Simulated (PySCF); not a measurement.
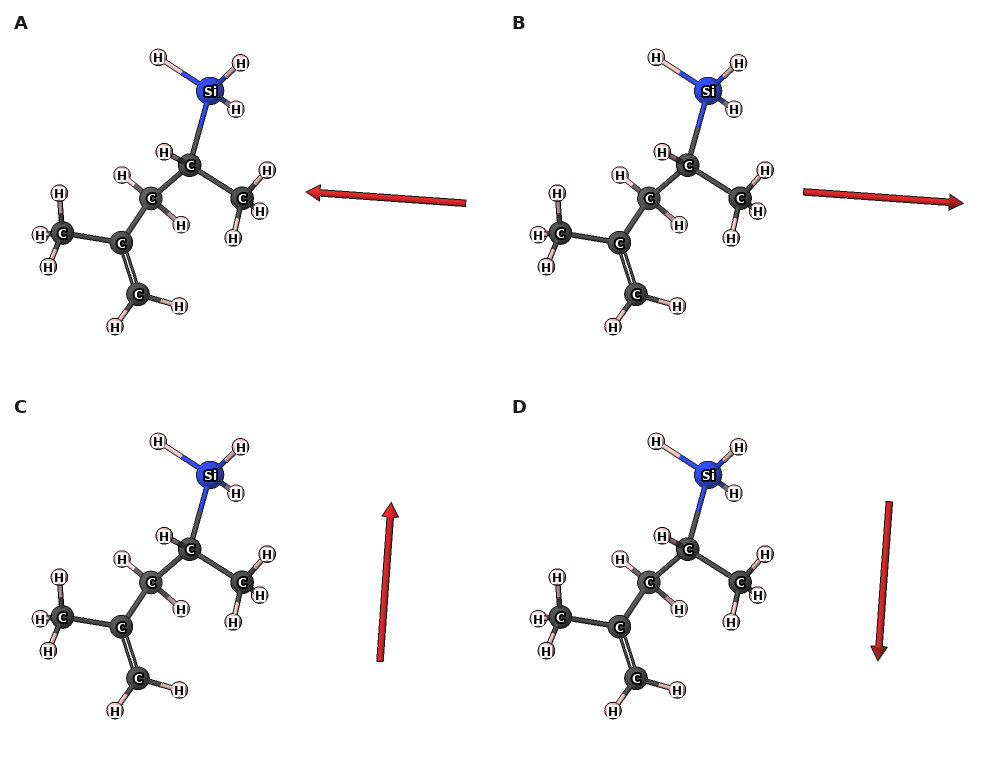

The same molecule four times, each with an arrow. Geometry: a frame of a GFN2-xTB molecular-dynamics simulation, not a minimum. Method: PBE0/pcSseg-1, gas phase (PySCF 2.14.0).

### Which arrow points along the dipole moment, from the negative to the positive end?

C. The dipole moment is 0.33 D.

Run time: the PBE0/pcSseg-1 NMR shielding run behind this (21 atoms in its input) took 89 s of wall time on one thread (processor not recorded).
